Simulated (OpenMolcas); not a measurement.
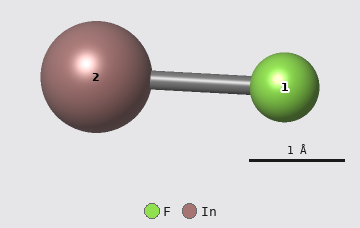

**Figure 1.** The input geometry (ball-and-stick view, seen at a tilt; atoms are numbered from 1 in the order of the input). Sticks mark near contacts. Bond lengths as drawn: F–In 1.99 Å.

## Excited-state calculation of InF (part 1 of 4)

System: InF, multiplicity 3, SMILES [F][In].
Method: CASPT2/ANO-R1, sfX2C (OpenMolcas 26.06).

The geometry is that of the parent species in another charge or spin state. The geometry comes from this level: PBE0-D4/def2-TZVP.

Input file
```
>>> EXPORT MOLCAS_PRINT=2

&GATEWAY
  Coord
  2
  angstrom
  F        0.000000       0.000000       0.015910
  In       0.000000       0.000000       2.009580
  Basis
  ANO-R1
  Group
  NoSym
  RICD

&SEWARD

&RASSCF
  FileOrb
  $CurrDir/step2.RasOrb
  Spin
  3
  Nactel
  6 0 0
  Inactive
  26
  Ras2
  5
  CIRoot
  4 4 1
  OrbListing
  Nothing
  OrbAppear
  Compact

&CASPT2
  Multistate
  all
  NoMultistate
  IPEA
  0.5
  Sig2
  0.3
```

Run on 1 thread of Arm Neoverse V1, 112 GiB of memory available, shared host.

Launched with:
```bash
export MOLCAS_MEM=1860
pymolcas step9.input > step9.log
```

Output
```
--- Start Module: gateway ---

                                              &GATEWAY

                       available to each process: 1.9 GB of memory, 1 thread

++    Symmetry information:
      ---------------------

                    Character Table for C1

                             E
                    a        1  x, y, xy, Rz, z, xz, Ry, yz, Rx, I
--

++    Basis set information:
      ----------------------

      Basis set label: F.ANO-R...3S2P1D.

      Electronic valence basis set:
      ------------------
      Associated Effective Charge   9.000000 au
      Associated Actual Charge      9.000000 au
      Nuclear Model: Finite nucleus - Gaussian distribution
        Gaussian exponent, Xi/bohr**(-2):  5.35469E+08

      Shell  nPrim  nBasis  Cartesian Spherical Contaminant
         s      13       3        X
         p       8       2        X
         d       4       1                 X

      Basis set label: IN.ANO-R...6S5P3D1F.

      Electronic valence basis set:
      ------------------
      Associated Effective Charge  49.000000 au
      Associated Actual Charge     49.000000 au
      Nuclear Model: Finite nucleus - Gaussian distribution
        Gaussian exponent, Xi/bohr**(-2):  1.95486E+08

      Shell  nPrim  nBasis  Cartesian Spherical Contaminant
         s      23       6        X
         p      18       5        X
         d      12       3                 X
         f       6       1                 X
--

++    Molecular structure info:
      -------------------------

                    ************************************************
                    **** Cartesian Coordinates / bohr, angstrom ****
                    ************************************************

     Center  Label                x              y              z                     x              y              z
        1      F1               0.000000       0.000000       0.030066              0.000000       0.000000       0.015910
        2      IN2              0.000000       0.000000       3.797556              0.000000       0.000000       2.009580
--

            Nuclear Potential Energy            117.05405100 au

--- Stop Module: gateway /rc=_RC_ALL_IS_WELL_ ---
--- Module gateway spent 6 seconds ---

--- Start Module: seward ---

                                              &SEWARD

                       available to each process: 1.9 GB of memory, 1 thread

               SEWARD will generate:
                  Multipole Moment integrals up to order  2
                  Kinetic Energy integrals
                  Nuclear Attraction integrals (finite nuclei - Gaussian type)
                  One-Electron Hamiltonian integrals
                  Velocity integrals
                  Relativistic X2C integrals
                  Orbital angular momentum around (  0.0000   0.0000   3.2630 )
                  Velocity quadrupole around (  0.0000   0.0000   3.2630 )
                  Atomic mean-field integrals
                  RI decomposed two-electron repulsion integrals stored Cholesky style
                   - acCD auxiliary basis
                   - CD Threshold:   1.00E-04

                   Integrals are discarded if absolute value <: 1.00E-14
                   Integral cutoff threshold is set to       <: 1.00E-16

            Nuclear Potential Energy            117.05405100 au

      Basis set specifications :
      Symmetry species         a
      Basis functions           57

--- Stop Module: seward /rc=_RC_ALL_IS_WELL_ ---
--- Module seward spent 2 seconds ---

--- Start Module: rasscf ---

                                              &RASSCF

                       available to each process: 1.9 GB of memory, 1 thread

      Header of the ONEINT file:
      --------------------------

      OrdInt status: non-squared

      Cartesian coordinates in angstrom:
      -----------------------------------------------------
      No.  Label        X            Y            Z
      -----------------------------------------------------
       1   F1         0.00000000   0.00000000   0.01591000
       2   IN2        0.00000000   0.00000000   2.00958000
      -----------------------------------------------------
      Nuclear repulsion energy =  117.05405100

++    Wave function specifications:
      -----------------------------

      Number of closed shell electrons          52
      Number of electrons in active shells       6
      Max number of holes in RAS1 space          0
      Max nr of electrons in RAS3 space          0
      Number of inactive orbitals               26
      Number of active orbitals                  5
      Number of secondary orbitals              26
      Spin quantum number                      1.0
      State symmetry                             1
--

++    Orbital specifications:
      -----------------------

      Symmetry species                           1
                                                 a
      Frozen orbitals                            0
      Inactive orbitals                         26
      Active orbitals                            5
      RAS1 orbitals                              0
      RAS2 orbitals                              5
      RAS3 orbitals                              0
      Secondary orbitals                        26
      Deleted orbitals                           0
      Number of basis functions                 57
--

++    CI expansion specifications:
      ----------------------------

      Number of CSFs                            45
      Number of determinants                    50
      Number of root(s) required                 4
      Root chosen for geometry opt.              4
      CI roots used                              1     2     3     4
      weights                                0.250 0.250 0.250 0.250
      highest root included in the CI            4
      max. size of the explicit Hamiltonian     45
--

++    Optimization specifications:
      ----------------------------

      RASSCF algorithm: LK RI/DF
      Maximum number of macro iterations       200
      Maximum number of SX iterations          100
      Threshold for RASSCF energy            1.000E-08
      Threshold for max MO rotation          1.000E-01
      Threshold for max BLB element          1.000E-04
      Level shift parameter                  5.000E-01
      Make Quasi-Newton update
--

      The MO-coefficients are taken from the file:
      step2.RasOrb
      Title: RASSCF average (pseudo-natural) orbitals

      Total molecular charge    0.00

      ************************************************************************************************************************
      *                                            Wave function control section                                             *
      ************************************************************************************************************************

                                         RASSCF iterations: Energy and convergence statistics
                                         ----------------------------------------------------

          iter iter root      energy       change     param      element    value   shift minimum  type update hh:mm:ss
 Nr of preliminary CI iterations:   1
      Total energies have been shifted. Add                -5000.00 au
        1   1    6    0  -977.73841376    0.00E+00  -7.91E-02   27  39 1  4.94E-02*  0.63   0.00    SX    NO    0:00:00
        2   1    7    0  -977.74417118   -5.76E-03* -3.20E-02   28  38 1  1.20E-02*  0.56   0.00    SX    NO    0:00:00
        3   1    6    0  -977.74533810   -1.17E-03* -3.08E-02   26  29 1  7.67E-03*  0.54   0.00    SX    NO    0:00:00
        4   1    6    0  -977.74591576   -5.78E-04* -2.45E-02   26  29 1  6.10E-03*  0.53   0.00    SX    NO    0:00:00
        5   1    6    0  -977.74628495   -3.69E-04* -1.06E-01*  26  29 1  5.36E-03*  0.51   2.50    QN   YES    0:00:00
        6   1    6    0  -977.74721367   -9.29E-04* -7.30E-02   29  33 1 -4.36E-03*  0.45   1.80    LS   YES    0:00:00
        7   1    6    0  -977.74735789   -1.44E-04* -1.57E-02   29  33 1 -8.23E-03*  0.42   0.92    QN   YES    0:00:00
        8   1    6    0  -977.74751628   -1.58E-04* -2.24E-02   29  33 1 -6.25E-03*  0.42   2.50    LS   YES    0:00:00
        9   1    5    0  -977.74765992   -1.44E-04* -5.18E-02   23  51 1  3.99E-03*  0.42   2.18    QN   YES    0:00:00
       10   1    5    0  -977.74780536   -1.45E-04* -3.37E-02   26  33 1 -2.03E-03*  0.42   1.70    LS   YES    0:00:00
       11   1    5    0  -977.74782771   -2.23E-05*  2.28E-02   31  38 1 -1.75E-03*  0.42   0.93    QN   YES    0:00:00
       12   1    5    0  -977.74785954   -3.18E-05*  3.13E-02   26  33 1 -1.41E-03*  0.42   2.47    LS   YES    0:00:00
       13   1    5    0  -977.74785511    4.44E-06*  1.26E-02   23  51 1  2.80E-03*  0.42   0.41    LS   YES    0:00:00
       14   1    5    0  -977.74786373   -8.62E-06*  1.47E-02   26  42 1  2.38E-03*  0.42   1.43    QN   YES    0:00:00
       15   1    5    0  -977.74787112   -7.40E-06* -8.91E-03   28  38 1  1.10E-03*  0.42   0.72    QN   YES    0:00:00
       16   1    4    0  -977.74787446   -3.34E-06*  4.95E-03   22  50 1  4.00E-04*  0.42   1.35    QN   YES    0:00:00
       17   1    4    0  -977.74787459   -1.31E-07*  2.29E-03   26  42 1  2.98E-04*  0.42   0.54    LS   YES    0:00:00
       18   1    4    0  -977.74787469   -9.95E-08*  5.92E-04   26  42 1  2.96E-04*  0.42   0.95    QN   YES    0:00:00
       19   1    4    0  -977.74787476   -6.78E-08*  8.86E-04   27  39 1 -1.07E-04*  0.42   2.50    LS   YES    0:00:00
       20   1    4    0  -977.74787464    1.23E-07*  5.83E-04   26  42 1 -3.29E-04*  0.42   0.06    LS   YES    0:00:00
       21   1    4    0  -977.74787475   -1.12E-07*  1.57E-03   26  42 1 -1.21E-04*  0.42   1.48    QN   YES    0:00:00
       22   1    4    0  -977.74787479   -4.17E-08* -1.04E-04   22  50 1 -3.25E-05   0.42   0.87    QN   YES    0:00:00
       23   1    4    0  -977.74787480   -3.19E-09  -4.45E-04   26  42 1  4.13E-05   0.42   1.19    QN   YES    0:00:00
      Convergence after 23 iterations
       24   1    4    0  -977.74787479    5.79E-09  -4.45E-04   22  50 1  7.77E-05   0.42   1.19    QN   YES    0:00:00

      ************************************************************************************************************************
                                                      Wave function printout:
                       occupation of active orbitals, and spin coupling of open shells (u,d: Spin up or down)
      ************************************************************************************************************************

      Note: transformation to natural orbitals
      has been made, which may change the order of the CSFs.

      printout of CI-coefficients larger than  0.05 for root  1
      energy=   -5977.776535
      conf/sym  11111     Coeff  Weight
             2  22u0u   0.99669 0.99340
            18  u2udu   0.05090 0.00259

      printout of CI-coefficients larger than  0.05 for root  2
      energy=   -5977.776535
      conf/sym  11111     Coeff  Weight
             1  22uu0   0.99669 0.99340

      printout of CI-coefficients larger than  0.05 for root  3
      energy=   -5977.720934
      conf/sym  11111     Coeff  Weight
             4  2u20u   0.70399 0.49560
             5  u22u0   0.70399 0.49560
            22  uu2du  -0.06236 0.00389

      printout of CI-coefficients larger than  0.05 for root  4
      energy=   -5977.717495
      conf/sym  11111     Coeff  Weight
             3  2u2u0   0.70346 0.49485
             6  u220u   0.70346 0.49485

      Natural orbitals and occupation numbers for root  1
      sym 1:   1.998676   1.999523   1.000000   0.001382   1.000419

      Natural orbitals and occupation numbers for root  2
      sym 1:   1.999523   1.998676   1.000000   1.000419   0.001382

      Natural orbitals and occupation numbers for root  3
      sym 1:   1.499992   1.499992   1.994058   0.502979   0.502979

      Natural orbitals and occupation numbers for root  4
      sym 1:   1.499980   1.499980   1.993953   0.503043   0.503043

      ************************************************************************************************************************
      *                                                    Final results                                                     *
      ************************************************************************************************************************

++    Final optimization conditions:
      ------------------------------

      Average CI energy                           -5977.74787479
      RASSCF energy for state  4                  -5977.71749544
      Super-CI energy                                -0.00000000
      RASSCF energy change                            0.00000001
      Max change in MO coefficients               3.624E-04
      Max non-diagonal density matrix element    -4.450E-04
      Maximum BLB matrix element                  7.774E-05
      (orbital pair  22,  50 in symmetry   1)
      Norm of electronic gradient            2.447E-01
--

      Final state energy(ies):
      ------------------------

::    RASSCF root number  1 Total energy:  -5977.77653497
::    RASSCF root number  2 Total energy:  -5977.77653497
::    RASSCF root number  3 Total energy:  -5977.72093377
::    RASSCF root number  4 Total energy:  -5977.71749544
      Von Neumann Entropy (Root   1) =  1.00846

      Mulliken population analysis for root number:  1
      -----------------------------------------------

++    Molecular charges:
      ------------------

      Mulliken charges per centre
      ---------------------------

                F1      IN2
      Total    9.4734 48.5266

      N-E     -0.4734  0.4734

      Total electronic charge=   58.000000

      Total            charge=   -0.000000
--

      Expectation values of various properties for root number:  1
      -----------------------------------------------------------

++    Molecular properties:
      ---------------------

      Charge (e):
                      =   -0.0000
      Dipole Moment (debye):
      Origin of the operator (angstrom)=    0.0000    0.0000    1.7267
                   X=  5.6128E-12               Y= -4.0661E-12               Z=  3.9439E+00           Total=  3.9439E+00
      Quadrupole Moment (debye*angstrom):
      Origin of the operator (angstrom)=    0.0000    0.0000    1.7267
                  XX= -3.2166E+01              XY= -4.1907E+00              XZ= -5.9145E-13              YY= -3.0443E+01
                  YZ=  1.2089E-12              ZZ= -3.3643E+01
      In traceless form (debye*angstrom)
                  XX= -1.2315E-01              XY= -6.2861E+00              XZ= -8.8717E-13              YY=  2.4615E+00
                  YZ=  1.8133E-12              ZZ= -2.3384E+00
--

      Mulliken spin population analysis for root number:  1
      ---------------------------------------------------

++    Molecular charges:
      ------------------

      Mulliken spin population per centre
      ---------------------------

                F1      IN2
      Total    0.3310  1.6690

      Total electronic spin=    2.000000
--

      LoProp population analysis for root number:  1
      -----------------------------------------------

++    LoProp analysis:
      ----------------

++    Static properties:
      ------------------

      LoProp Charges per center

                   F1       IN2
      Nuclear      9.0000  49.0000
      Electronic  -9.4168 -48.5832

      Total       -0.4168   0.4168
--

      Natural Bond Order analysis for root number:  1
```

The OpenMolcas run behind this (2 atoms in its input) needed 15 s of wall time on one thread of Arm Neoverse V1. The machine was shared with other jobs.
